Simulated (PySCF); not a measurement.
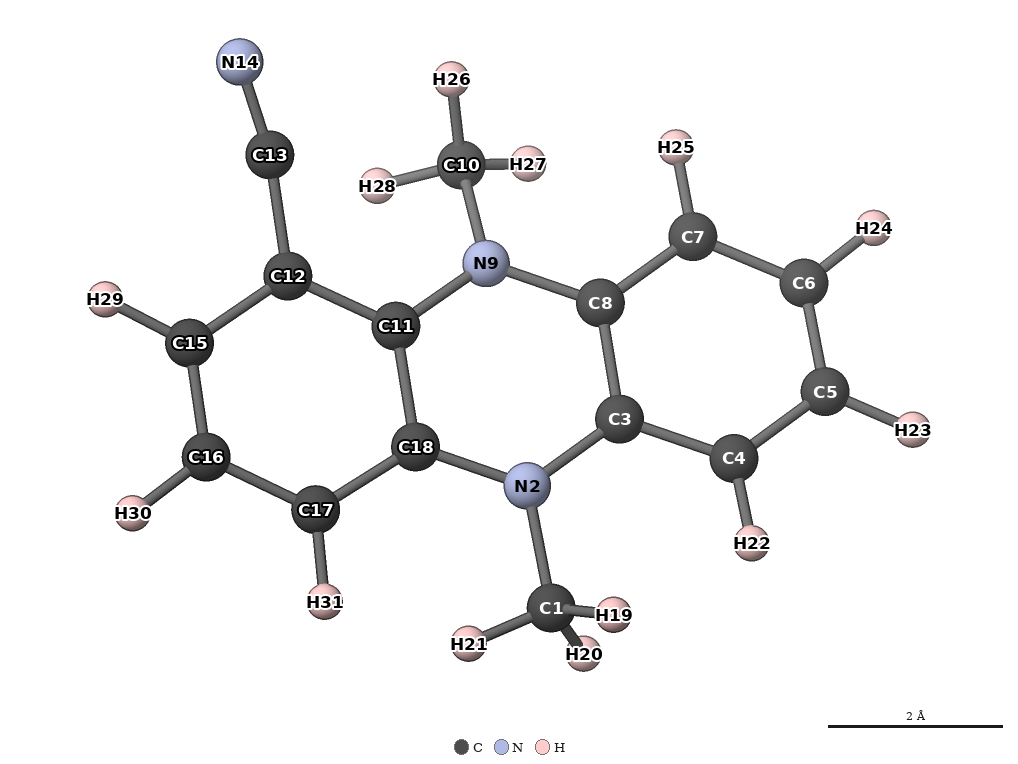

Atoms carry their numbers in the input. Geometry: a frame of a GFN2-xTB molecular-dynamics simulation, not a minimum.

List the bonds and their lengths. Leave out bonds to hydrogen.

```csv
bond,length (Å),order
C1–N2,1.469,single
N2–C3,1.375,single
N2–C18,1.364,single
C3–C4,1.393,aromatic
C3–C8,1.405,aromatic
C4–C5,1.396,aromatic
C5–C6,1.346,aromatic
C6–C7,1.390,aromatic
C7–C8,1.392,aromatic
C8–N9,1.394,single
N9–C10,1.500,single
N9–C11,1.394,single
C11–C12,1.381,aromatic
C11–C18,1.449,aromatic
C12–C13,1.411,single
C12–C15,1.428,aromatic
C13–N14,1.142,triple
C15–C16,1.354,aromatic
C16–C17,1.410,aromatic
C17–C18,1.397,aromatic
```

The run behind this (31 atoms in its input) needed 27 s of wall time on one thread of Arm Neoverse V1, with a peak memory of 0.61 GiB. The host was shared, so the time is rough.
